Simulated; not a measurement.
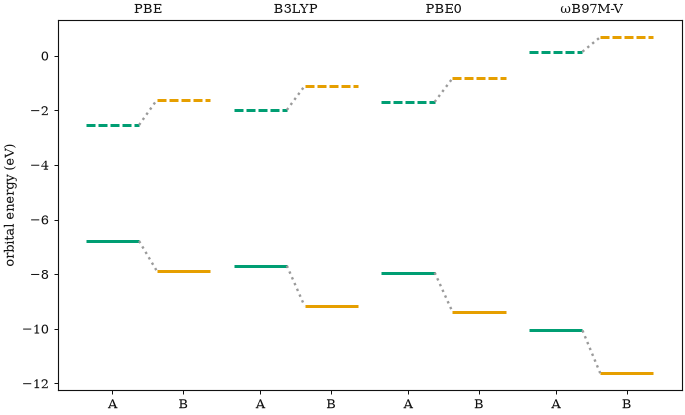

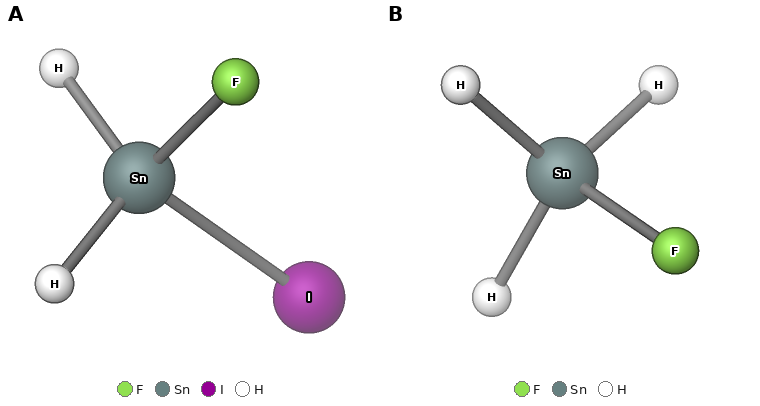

One change: A, SnH₂IF (SMILES [F][SnH2][I]), becomes B, SnH₃F (SMILES [F][SnH3]). I on Sn is replaced by H. HOMO (solid) and LUMO (dashed) computed in def2-TZVPP at PBE0-D4/def2-TZVP geometries, both minima by their frequencies, gas phase. Empty levels above zero depend strongly on the basis.

Question: What does the change do to HOMO and LUMO?

Answer: PBE: the HOMO falls by 1.10 eV, the LUMO rises by 0.92 eV, and the separation goes from 4.25 to 6.26 eV. B3LYP: the HOMO falls by 1.48 eV, the LUMO rises by 0.88 eV, and the separation goes from 5.71 to 8.06 eV. PBE0: the HOMO falls by 1.44 eV, the LUMO rises by 0.86 eV, and the separation goes from 6.25 to 8.54 eV. ωB97M-V: the HOMO falls by 1.57 eV, the LUMO rises by 0.53 eV, and the separation goes from 10.21 to 12.31 eV.

Question: Do the functionals agree on the effect?

Answer: They agree on the direction for both levels; the HOMO shift lies between −1.57 and −1.10 eV and the LUMO shift between 0.53 and 0.92 eV, while the separations themselves differ by up to 6.0 eV between functionals.

Note: core potentials past krypton; spin-orbit coupling is left out, and with Sn and I it can shift these values.
